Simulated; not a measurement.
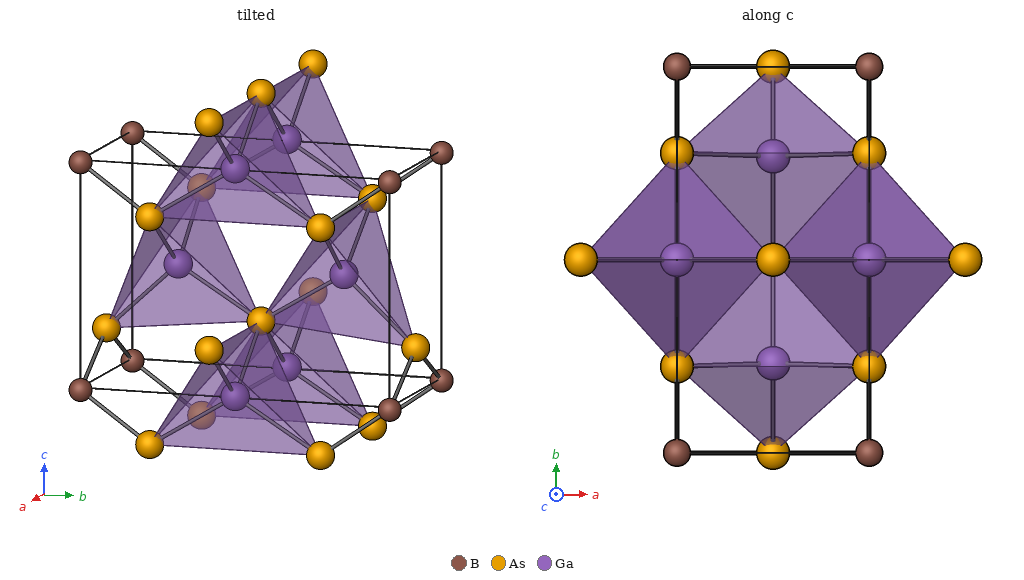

The figure gives a polyhedral picture of the atoms, viewed slightly off an axis and along the c axis. Thin lines show the conventional unit cell, with boundary atoms drawn in all their periodic places. Some neighbours outside the box are added.

Ga3BAs4, space group Pmm2 (No. 25), a = 3.836 Å, b = 7.707 Å, c = 5.478 Å, α = 90.00°, β = 90.00°, γ = 90.00°. Source of the structure: a structure type filled with these elements by a generator (whether the compound takes this form wasn't checked). Earlier steps of the study, as a rule a relaxation of our own, may have changed the cell and positions, so they can lie some per cent off the listed ones. It was run through an electronic-structure code as a DFT input.

This one geometry was computed with an electronic-structure code (DFT, plane waves, PAW) at five levels of theory: PBE with spin-orbit coupling, r2SCAN, PBE0, HSE06 and PBE. It was relaxed beforehand with r2SCAN.

Q: Which level gives the highest pressure at this volume, and what does that say about its equilibrium volume?

A: Highest: PBE with spin-orbit coupling (2.6 GPa) and PBE (2.7 GPa), which points to the largest equilibrium volume. Lowest, with the smallest volume: r2SCAN (0.0 GPa), PBE0 (0.2 GPa) and HSE06 (0.4 GPa). Levels within 0.5 GPa of each other can't be told apart.

Q: How does the band gap change with the level of theory?

A: PBE with spin-orbit coupling: a gap of 0.44 eV, indirect; PBE: a gap of 0.49 eV, indirect; r2SCAN: a gap of 0.76 eV, indirect; HSE06: a gap of 1.20 eV, indirect; PBE0: a gap of 1.85 eV, indirect.

Q: Collect the results in a table.

A:
| level | cutoff (eV) | k-mesh of the run's cell | gap (eV) | pressure (GPa) |
| --- | --- | --- | --- | --- |
| PBE with spin-orbit coupling | 420 | 6×4×6 | 0.44 | 2.6 |
| r2SCAN | 500 | 6×4×6 | 0.76 | 0.0 |
| PBE0 | 420 | 4×2×4 | 1.85 | 0.2 |
| HSE06 | 420 | 4×2×4 | 1.20 | 0.4 |
| PBE | 420 | 6×4×6 | 0.49 | 2.7 |

Gaps are taken on the k-mesh, the band path or extra points of each run.

Timing: 5 timed runs behind this (inputs of 8 atoms) needed 25 s to 2.3 min of wall time each (median 1.9 min), on 4 threads of Arm Neoverse V2. For example: PBE band structure, 25 s; r2SCAN single point, 30 s; PBE0 single point, 2.2 min; HSE06 single point, 2.3 min. Launch command: `dft run input.yaml --threads 4 --pin off --max-ram 6451MiB --backend cpu --events-out ev --progress --plain --runs-dir out`. This isn't a like-for-like benchmark. The hosts were shared with other jobs. The program was a development build.
